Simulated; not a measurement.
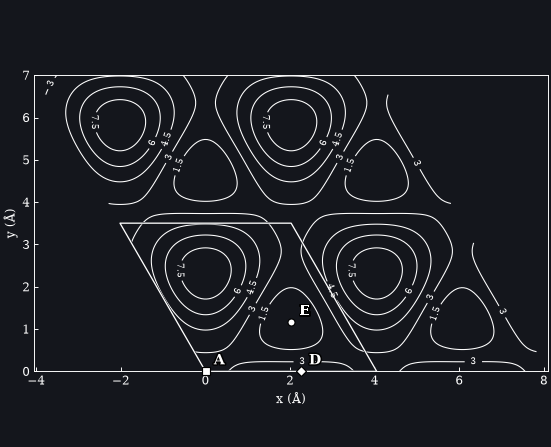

A bilayer with Sb on Ge (4 atoms in the cell). The upper layer of a bilayer is slid over the lower one; relaxed at each slide: nothing; the origin of the map has Sb4 above Ge1; the distance between the facing planes is held at 4.35 Å. Places are given modulo a cell vector. The map is drawn in real space over the plane of the slide. Grid: 9 × 9 points; 19 points were computed and 62 follow by symmetry. Energies are in mJ/m², from the lowest grid point. At a held distance the lowest stacking need not be the one that binds best once the distance relaxes. Level of theory: DFT PBE+D3(BJ), scalar-relativistic, plane waves, PAW. Settings: cutoff 420 eV, k-mesh 9×9×1, gaussian smearing 0.1 eV, no spin polarisation.

In the figure: contour lines labelled in mJ/m², the outline of one cell of the 2 × 2 shown, lettered points. Between grid points the surface is interpolated.

### Is E the lowest point of the computed grid?

Yes. E, at (6/9, 3/9) of the cell vectors, has the lowest energy of the grid.

### What kind of point is each of A, D, E: minimum, saddle, maximum or slope?

A: minimum; D: on a slope; E: minimum. (In these two coordinates alone; a stationary point may lie a little off the grid point.)

### Rank the lettered points by energy, lowest first.

E (0.0 mJ/m²), A (2.7 mJ/m²), D (4.3 mJ/m²).

PAW datasets: the set soft_1.

The run behind this (4 atoms in its input) took 7.6 min of wall time on one thread of Arm Neoverse V2. The command was `dft run input.yaml --threads 1 --pin off --max-ram 3072MiB --backend cpu --events-out ev --progress --plain --runs-dir out`. The host was shared with other jobs. The program was a development build.
